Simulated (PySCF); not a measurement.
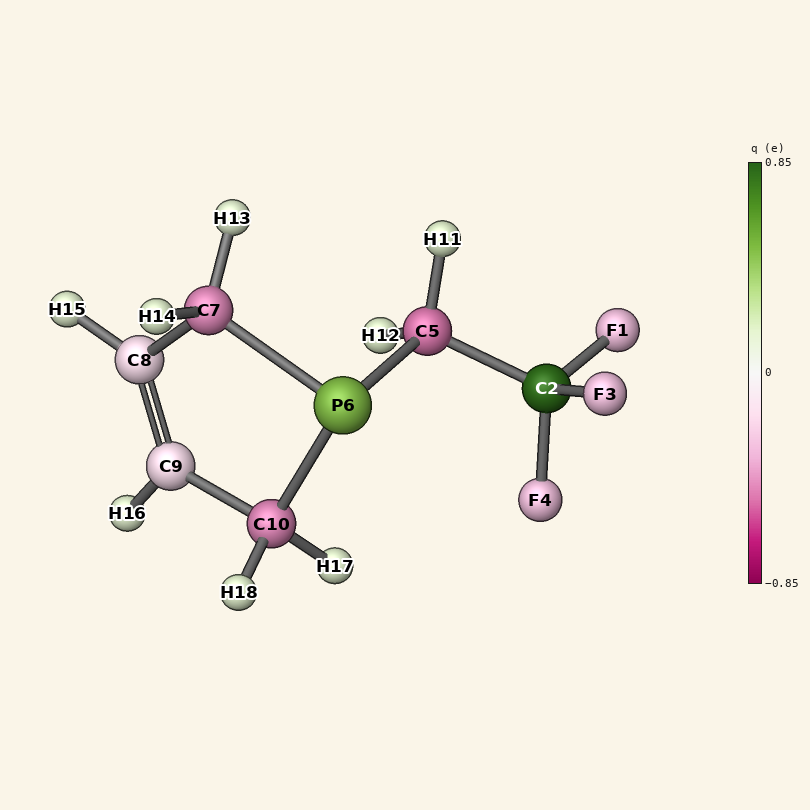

Atoms are coloured by their IAO charges. The computed structure is the end point of a GFN2-xTB optimisation. No frequency run is at hand to confirm it as a minimum. Method: PBE0/pcSseg-1, gas phase (PySCF 2.14.0).

**Which atom carries the highest charge (most positive or least negative)?**

C2 (0.81 e).

**And the lowest?**

C5 (−0.49 e).

List the IAO charges.

| atom | value (e) |
| --- | --- |
| F1 | −0.29 |
| C2 | 0.81 |
| F3 | −0.28 |
| F4 | −0.29 |
| C5 | −0.49 |
| P6 | 0.49 |
| C7 | −0.45 |
| C8 | −0.16 |
| C9 | −0.16 |
| C10 | −0.45 |
| H11 | 0.17 |
| H12 | 0.17 |
| H13 | 0.15 |
| H14 | 0.16 |
| H15 | 0.15 |
| H16 | 0.15 |
| H17 | 0.16 |
| H18 | 0.16 |

The geometry is semi-empirical. Around P such bond lengths and angles can be off by a tenth of an ångström or more and by several degrees, and values that hang on the shape move with them.

Time and hardware: the PBE0/pcSseg-1 NMR shielding run behind this (18 atoms in its input) took 98 s on one thread of Arm Neoverse N1, with a peak memory of 0.96 GiB. The host was shared with other jobs, which can slow a run.
